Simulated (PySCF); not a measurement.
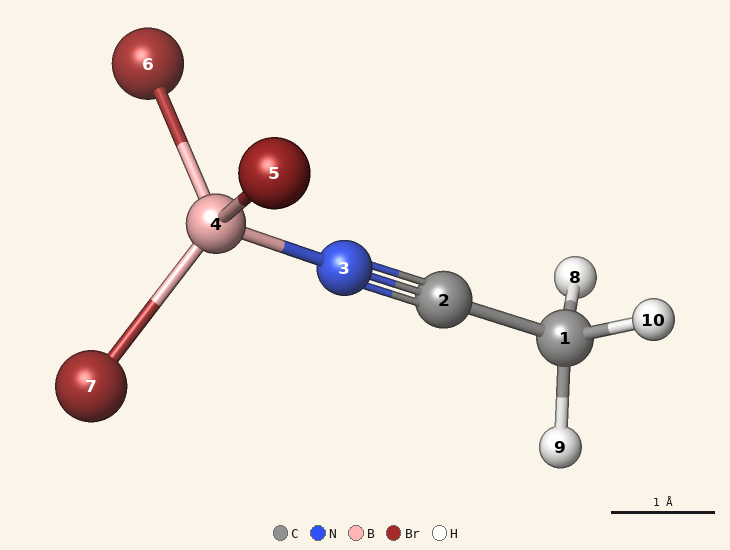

Atoms carry their numbers in the input. The geometry was computed by an optimisation with GFN2-xTB. No frequency run is at hand to confirm it as a minimum.

Give these bond angles: C2–C1–H8, C2–C1–H9, C2–C1–H10, C1–C2–N3, C2–N3–B4, N3–B4–Br5, N3–B4–Br6, N3–B4–Br7, Br5–B4–Br6, Br5–B4–Br7, Br6–B4–Br7.

```csv
angle,degrees
C2–C1–H8,109.4
C2–C1–H9,109.6
C2–C1–H10,109.6
C1–C2–N3,179.8
C2–N3–B4,178.7
N3–B4–Br5,105.2
N3–B4–Br6,104.8
N3–B4–Br7,105.4
Br5–B4–Br6,113.4
Br5–B4–Br7,113.5
Br6–B4–Br7,113.4
```

Timing: the run behind this (10 atoms in its input) needed 2.9 min on one thread of Arm Neoverse N1, with a peak memory of 1.3 GiB. The host was shared, so the time is rough.
